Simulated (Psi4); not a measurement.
# C2Cl2O2 (oxalyl chloride) at B3LYP/cc-pVDZ

What is the vertical ionisation energy of C2Cl2O2 (oxalyl chloride) at B3LYP/cc-pVDZ? 

The calculation is run with Psi4 1.11.

1 further run of the same task is left out (it didn't finish). Runs told in other sessions of the task aren't counted.

### Step 1. The system as given

The species is C2Cl2O2 (6 atoms), meant as a singlet with charge 0. As SMILES, `O=C(Cl)C(=O)Cl`. Geometry: relaxed at PBE0-D4/def2-TZVP. This is one conformer, not always the lowest.

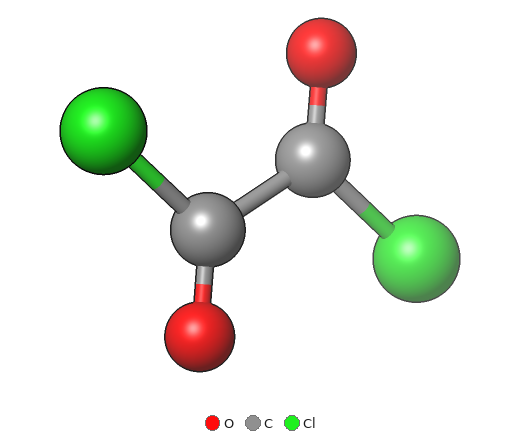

Viewed from a chosen angle; oxygen red, carbon grey, chlorine green.

### Step 2. Energy and forces at B3LYP/cc-pVDZ

calc.py

```python
import psi4

psi4.set_memory('2200 MB')
psi4.set_num_threads(1)
psi4.set_output_file('psi4.out', False)

mol = psi4.geometry("""
O
C 1 1.177653
Cl 2 1.738515 1 124.08737
C 2 1.54949 1 124.22892 3 179.9464
O 4 1.177653 2 124.22828 1 -179.42555
Cl 4 1.738518 5 124.08724 2 -179.95462
units angstrom
symmetry c1
no_reorient
no_com
""")

psi4.set_options({
    'basis': 'cc-pVDZ',
    'reference': 'rks',
    'puream': True,
    'e_convergence': 1e-09,
    'd_convergence': 1e-08,
    'scf_type': 'pk',
    'dft_radial_points': 99,
    'dft_spherical_points': 590,
})

energy_value, wavefunction = psi4.gradient('B3LYP', molecule=mol, return_wfn=True)
psi4.oeprop(wavefunction, 'DIPOLE', 'WIBERG_LOWDIN_INDICES', 'MAYER_INDICES')
print('gradient / Eh bohr^-1')
print(energy_value.np.round(6))
print(f'energy = {wavefunction.energy():.10f} Eh')
```

The run is started by

```
$ python calc.py
```

psi4.out:

```text
[...]
  Running in c1 symmetry.
[...]
  Nuclear repulsion =  328.320597739926541
[...]
  Multiplicity = 1
[...]
  Nalpha       = 31
  Nbeta        = 31
[...]
    Number of basis functions: 92
[...]
   @RKS iter   1: -1146.89200457102083    2.61199e-04   7.80026e-03 DIIS/ADIIS
[...]
   @RKS iter  12: -1147.09712346984929   -4.54747e-12   6.75337e-09 DIIS
[...]
    Orbital Energies [Eh]
    ---------------------
    Doubly Occupied:
       1A   -101.579821     2A   -101.579820     3A    -19.210867
       4A    -19.210855     5A    -10.371482     6A    -10.371362
       7A     -9.499551     8A     -9.499498     9A     -7.261523
      10A     -7.261522    11A     -7.253275    12A     -7.253274
      13A     -7.251313    14A     -7.251312    15A     -1.145075
      16A     -1.130804    17A     -0.894845    18A     -0.894008
      19A     -0.709120    20A     -0.571639    21A     -0.537994
      22A     -0.521269    23A     -0.507638    24A     -0.488814
      25A     -0.450745    26A     -0.378192    27A     -0.361087
      28A     -0.359580    29A     -0.352669    30A     -0.343715
      31A     -0.309460
[...]
  @RKS Final Energy: -1147.09712346984929
   => Energetics <=
    Nuclear Repulsion Energy =            328.3205977399265407
    One-Electron Energy =               -2232.5994217813185969
    Two-Electron Energy =                 825.3510241166421793
    DFT Exchange-Correlation Energy =     -68.1693235450996724
    Empirical Dispersion Energy =           0.0000000000000000
    VV10 Nonlocal Energy =                  0.0000000000000000
    Total Energy =                      -1147.0971234698492935
[...]
  -Total Gradient:
     Atom            X                  Y                   Z
    ------   -----------------  -----------------  -----------------
       1        0.000022319124     0.000415841668     0.019803693619
       2       -0.000017429516    -0.008473810015    -0.007731801193
       3       -0.000004498702     0.013649291729    -0.008707026218
       4        0.000031432269     0.008472657784     0.007731969940
       5       -0.000146528229    -0.000417118617    -0.019803261732
       6        0.000117241717    -0.013646860364     0.008706414227
[...]
 Multipole Moments:
 ------------------------------------------------------------------------------------
     Multipole            Electronic (a.u.)      Nuclear  (a.u.)        Total (a.u.)
 ------------------------------------------------------------------------------------
 L = 1.  Multiply by 2.5417464519 to convert [e a0] to [Debye]
 Dipole X            :         -0.0109238            0.0079218           -0.0030021
 Dipole Y            :         -0.0000077            0.0000056           -0.0000021
 Dipole Z            :          0.0000545           -0.0000404            0.0000141
 Magnitude           :                                                    0.0030021
[...]
```

The script printed:

```text
gradient / Eh bohr^-1
[[ 2.2000e-05  4.1600e-04  1.9804e-02]
 [-1.7000e-05 -8.4740e-03 -7.7320e-03]
 [-4.0000e-06  1.3649e-02 -8.7070e-03]
 [ 3.1000e-05  8.4730e-03  7.7320e-03]
 [-1.4700e-04 -4.1700e-04 -1.9803e-02]
 [ 1.1700e-04 -1.3647e-02  8.7060e-03]]
energy = -1147.0971234698 Eh
```

Wall time 2.2 min (1 thread of Intel Xeon Platinum 8259CL at 2.50GHz (Skylake/Cascade Lake), shared host); peak memory 1.2 GiB.

### Step 3. The doublet cation at the same level

input.json

```json
{
  "schema_name": "qcschema_input",
  "schema_version": 1,
  "molecule": {
    "schema_name": "qcschema_molecule",
    "schema_version": 2,
    "symbols": ["O", "C", "Cl", "C", "O", "Cl"],
    "geometry": [-1.26142998, 0.10994427, -3.02626411, -0.69290588, -0.74583711, -1.05218061, -1.30733143, -3.84211557, -0.14176725, 0.69509796, 0.74513791, 1.05121685, 1.27985481, -0.11587801, 3.01827057, 1.28673342, 3.84874851, 0.15070566],
    "molecular_charge": 1,
    "molecular_multiplicity": 2,
    "fix_symmetry": "c1"
  },
  "driver": "gradient",
  "model": {
    "method": "b3lyp",
    "basis": "cc-pVDZ"
  },
  "keywords": {
    "reference": "uks",
    "puream": true,
    "e_convergence": 1e-09,
    "d_convergence": 1e-08,
    "scf_type": "pk",
    "dft_radial_points": 99,
    "dft_spherical_points": 590,
    "maxiter": 100,
    "scf_properties": ["MULLIKEN_CHARGES", "LOWDIN_CHARGES", "DIPOLE"]
  }
}
```

The run is started by

```
$ psi4 --qcschema input.json -n 1 --memory 2200MB
```

stdout, shortened:

```text
[...]
  Running in c1 symmetry.
[...]
  Nuclear repulsion =  328.320572333126904
[...]
  Multiplicity = 2
[...]
  Nalpha       = 31
  Nbeta        = 30
[...]
    Number of basis functions: 92
[...]
   @UKS iter   1: -1146.43778368513267    4.54482e-01   8.02534e-03 DIIS/ADIIS
[...]
   @UKS iter  18: -1146.69855984908941   -3.41061e-12   4.32676e-09 DIIS
[...]
   @S^2 Observed:                7.587843728E-01
[...]
  @UKS Final Energy: -1146.69855984908941
   => Energetics <=
    Nuclear Repulsion Energy =            328.3205723331269041
    One-Electron Energy =               -2217.2254208759850371
    Two-Electron Energy =                 810.0277924688581379
    DFT Exchange-Correlation Energy =     -67.8215037750892122
    Empirical Dispersion Energy =           0.0000000000000000
    VV10 Nonlocal Energy =                  0.0000000000000000
    Total Energy =                      -1146.6985598490891789
  UHF NO Occupations:
  HONO-2 :   29  A 1.9991525
  HONO-1 :   30  A 1.9980055
[...]
 Multipole Moments:
[...]
  Mulliken Charges: (a.u.)
   Center  Symbol    Alpha    Beta     Spin     Total
       1     O     4.14115  3.75583  0.38532  0.10301
       2     C     2.91240  2.95456 -0.04216  0.13303
       3    CL     8.44644  8.28960  0.15684  0.26396
       4     C     2.91240  2.95456 -0.04216  0.13303
       5     O     4.14116  3.75583  0.38532  0.10301
       6    CL     8.44644  8.28960  0.15684  0.26395
   Total alpha = 31.00000, Total beta = 30.00000, Total charge =  1.00000
  Lowdin Charges: (a.u.)
   Center  Symbol    Alpha    Beta     Spin     Total
[...]
  -Total Gradient:
     Atom            X                  Y                   Z
    ------   -----------------  -----------------  -----------------
       1        0.001427725023    -0.009423208820     0.010298836105
       2        0.007956530497     0.036400926198    -0.008723207996
       3       -0.000473828376    -0.007098517217     0.004285117892
       4       -0.007867917504    -0.036431981245     0.008684758489
       5       -0.001435440698     0.009425571741    -0.010296049506
       6        0.000395159906     0.007126491731    -0.004250420818
[...]
```

The result, in JSON:

```text
{
 "driver": "gradient",
 "model": {
  "method": "b3lyp",
  "basis": "cc-pVDZ"
 },
 "success": true,
 "return_result": [0.0014277250227531513, -0.009423208820406703, 0.010298836105003484, 0.007956530497203407, 0.03640092619786722, -0.008723207995898263, -0.0004738283756894543, -0.007098517216640121, 0.004285117891851674, -0.007867917504409544, -0.036431981244641976, 0.00868475848936695, -0.0014354406976498646, 0.009425571741307703, -0.01029604950557772, 0.00039515990593601974, 0.00712649173137353, -0.004250420818115996],
 "properties": {
  "calcinfo_nbasis": 92,
  "calcinfo_nmo": 92,
  "calcinfo_nalpha": 31,
  "calcinfo_nbeta": 30,
  "calcinfo_natom": 6,
  "nuclear_repulsion_energy": 328.3205723331269,
  "return_energy": -1146.6985598490894,
  "return_gradient": [0.0014277250227531513, -0.009423208820406703, 0.010298836105003484, 0.007956530497203407, 0.03640092619786722, -0.008723207995898263, -0.0004738283756894543, -0.007098517216640121, 0.004285117891851674, -0.007867917504409544, -0.036431981244641976, 0.00868475848936695, -0.0014354406976498646, 0.009425571741307703, -0.01029604950557772, 0.00039515990593601974, 0.00712649173137353, -0.004250420818115996],
  "scf_one_electron_energy": -2217.225420875985,
  "scf_two_electron_energy": 810.0277924688581,
  "scf_xc_energy": -67.82150377508921,
  "scf_dipole_moment": [-0.0013933177948162179, 0.00044207099113613424, 0.0006030658872918648],
  "scf_total_energy": -1146.6985598490894,
  "scf_total_gradient": [0.0014277250227531513, -0.009423208820406703, 0.010298836105003484, 0.007956530497203407, 0.03640092619786722, -0.008723207995898263, -0.0004738283756894543, -0.007098517216640121, 0.004285117891851674, -0.007867917504409544, -0.036431981244641976, 0.00868475848936695, -0.0014354406976498646, 0.009425571741307703, -0.01029604950557772, 0.00039515990593601974, 0.00712649173137353, -0.004250420818115996],
  "scf_iterations": 18
 }
}
```

Run time: 2.8 min. Hardware: 1 thread of Intel Xeon Platinum 8259CL at 2.50GHz (Skylake/Cascade Lake), shared host; peak memory 1.2 GiB.

### Step 4. Outcome

At B3LYP/cc-pVDZ:

| quantity | value |
| --- | --- |
| singlet C2Cl2O2: total energy | -1147.09712 Eh |
| singlet C2Cl2O2: dipole moment | 0.01 D |
| singlet C2Cl2O2: HOMO energy | -8.42 eV |
| singlet C2Cl2O2: LUMO energy | -3.41 eV |
| singlet C2Cl2O2: HOMO–LUMO gap | 5.01 eV |
| singlet C2Cl2O2: largest force on an atom | 1.019 eV/Å |
| doublet cation: total energy | -1146.69856 Eh |
| doublet cation: HOMO energy (highest over α and β) | -15.45 eV |
| doublet cation: LUMO energy (lowest over α and β) | -13.27 eV |
| doublet cation: ⟨S²⟩ | 0.759 |
| doublet cation: largest force on an atom | 1.968 eV/Å |
| vertical ionisation energy (to the doublet cation) | 10.845 eV |

Removing an electron at fixed nuclei costs 10.85 eV (250 kcal/mol). The largest force (singlet C2Cl2O2) is 1.02 eV/Å: the shape isn't a stationary point for this species at this level. −ε(HOMO) before ionisation, 8.42 eV, is 2.42 eV below this ionisation energy.
